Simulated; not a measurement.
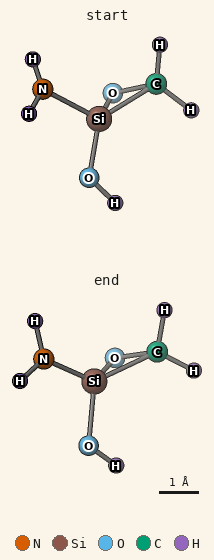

The structure of CH5NO2Si before (top) and after (bottom) a relaxation, at one scale.

A ball-and-stick model, seen at a tilt.

Computed with an electronic-structure code, RKS B97M-V/def2-SVP.

Input file:
```yaml
crystal:
  periodic: [false, false, false]
  atoms:
    - {symbol: N, position_ang: [-0.193439, 1.471756, 1.017866]}
    - {symbol: Si, position_ang: [-0.162089, -0.177271, 0.192695]}
    - {symbol: O, position_ang: [-0.539053, -1.160535, 1.324723]}
    - {symbol: C, position_ang: [0.580994, -0.454925, -1.398121]}
    - {symbol: O, position_ang: [-0.951332, -0.214771, -1.255233]}
    - {symbol: H, position_ang: [-0.135466, 1.314689, 1.895636]}
    - {symbol: H, position_ang: [-0.155858, 2.222520, 0.710814]}
    - {symbol: H, position_ang: [-0.507066, -2.125117, 1.183356]}
    - {symbol: H, position_ang: [0.703254, -1.594693, -1.676428]}
    - {symbol: H, position_ang: [1.061133, 0.325734, -1.906378]}
basis:
  gaussian: {orbitals: def2-SVP, fitting: {mean_field: cc-pVTZ-jkfit}}
hamiltonian: {xc: {name: B97M-V}, pseudopotentials: {relativity: scalar}}
relax: {f_tol: 0.0001, max_steps: 3}
output: {forces: true}
```

Launched with:
```bash
dft run in.yaml --threads 4 --pin off --events-out ev --progress --plain --max-ram 10444MiB
```

**Summarise the run.**

The relaxation stopped without meeting its thresholds, so the last structure isn't shown to be converged. The input was poor on purpose: steps. H6 moves most after the best rigid fit: 0.24 Å. By element the largest moves are H 0.24 Å, Si 0.14 Å, N 0.13 Å, O 0.09 Å, C 0.09 Å. Some distances before and after: N1–H7 0.812 → 1.006 Å, N1–Si2 1.844 → 1.672 Å, Si2–O3 1.546 → 1.678 Å, N1–H6 0.894 → 1.005 Å. Bond angles that change, for instance: Si2–N1–H6 106.3° → 124.9°, Si2–C4–H9 113.9° → 129.2°, H9–C4–H10 123.9° → 109.0°. After 2 geometry steps the energy has fallen by 59.9 kcal/mol. Largest force component: 19 eV/Å at the start, 1.8 eV/Å at the end.

Cost: the run behind this (10 atoms in its input) lasted 9 s of wall time on 4 threads of Intel Xeon Platinum 8375C. The host was shared with other jobs. The program was a development build.
